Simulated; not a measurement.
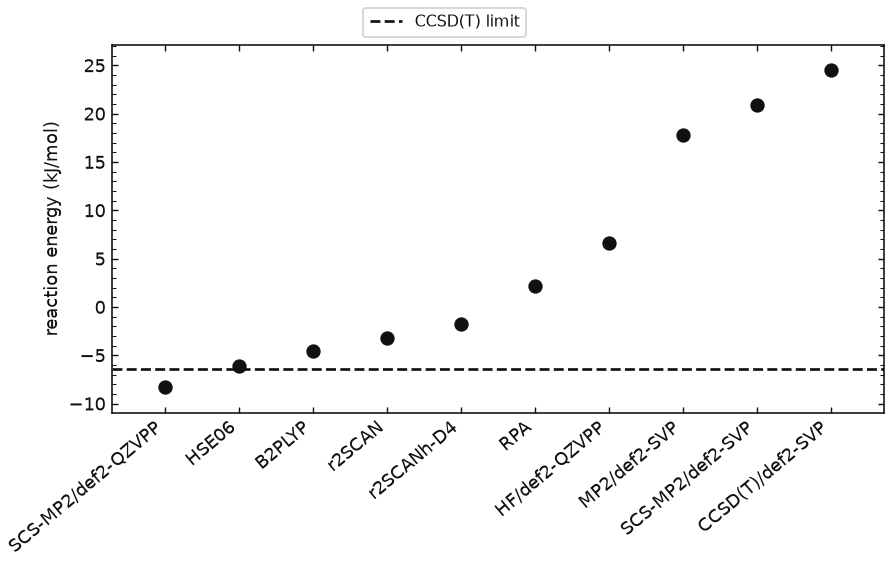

Electronic reaction energy of CH₆O₂SSi (OC(S)O[SiH3]) + H₂S (S) → CH₄OS₂ (OC(S)S) + SiH₄O (O[SiH3]) (SMILES in brackets) at several levels (functionals in def2-TZVPP unless a basis is named), isolated molecules at PBE0-D4 triple-zeta geometries, minima by their frequencies, no zero-point or thermal terms. The line is frozen-core CCSD(T) at the basis limit (MP2 extrapolated from triple and quadruple zeta, plus CCSD(T) less MP2 in a smaller set). B2PLYP and RPA hold a correlation term that converges slowly with the basis, so part of the distance to the limit is basis error. No dispersion term is added to HSE06, B2PLYP and r2SCAN. The distance of SCS-MP2/def2-QZVPP, MP2/def2-SVP, SCS-MP2/def2-SVP and CCSD(T)/def2-SVP to the limit includes basis error. The limit lies 6.1 kJ/mol from CCSD(T)/def2-TZVPP, so the line itself is uncertain by a part of that.

What range do the values span, the line included?

Answer. From −8.3 kJ/mol (SCS-MP2/def2-QZVPP) to 24.5 kJ/mol (CCSD(T)/def2-SVP).

What do zero-point energy and temperature add?

Answer. Zero-point change 7.3 kJ/mol; at 298.15 K and 1 bar the CCSD(T) limit plus thermal terms gives an enthalpy of reaction of −0.8 and a free energy of −4.6 kJ/mol (harmonic PBE0-D4 modes, ideal gas).

Caveats: one conformer of each flexible molecule.
